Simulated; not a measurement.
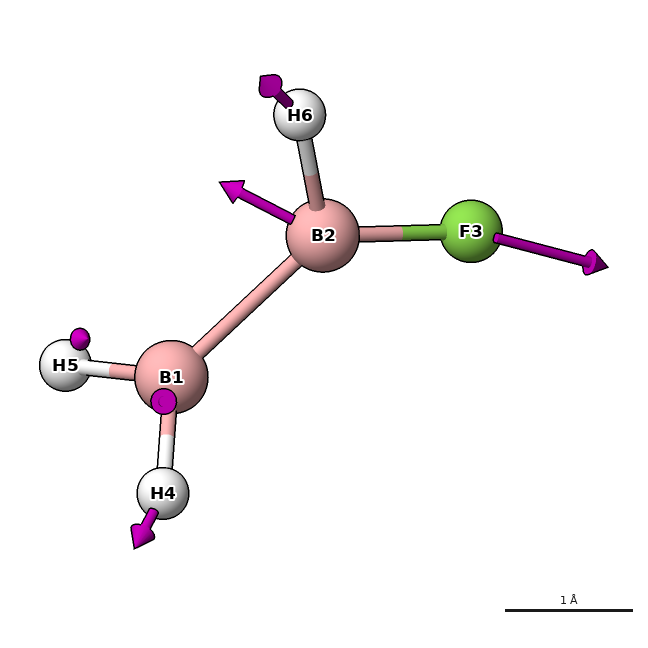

Arrows show the forces on the atoms, 0.7 Å of arrow for 1 eV/Å; forces under a tenth of the largest aren't drawn. Level of theory: r2SCAN-D4/def2-TZVPP.

On which atom is the force largest, and how large is it?

On F3: 1.50 eV/Å.

Along which bond is the force strongest?

B2–F3, now 1.303 Å: the forces push its atoms apart, so a first step downhill lengthens it.

List the force components in the frame of the picture (x right, y up, z towards the viewer), in eV/Å.

```tsv
atom	Fx	Fy	Fz
B1	−0.03	0.01	−0.56
B2	−0.84	0.44	0.12
F3	1.28	−0.34	−0.70
H4	−0.22	−0.43	0.31
H5	0.14	0.01	0.29
H6	−0.32	0.32	0.54
```

Time and hardware: the r2SCAN-D4/def2-TZVPP run behind this (6 atoms in its input) needed 1.2 s of wall time on 4 threads (processor not recorded). The program was a development build.
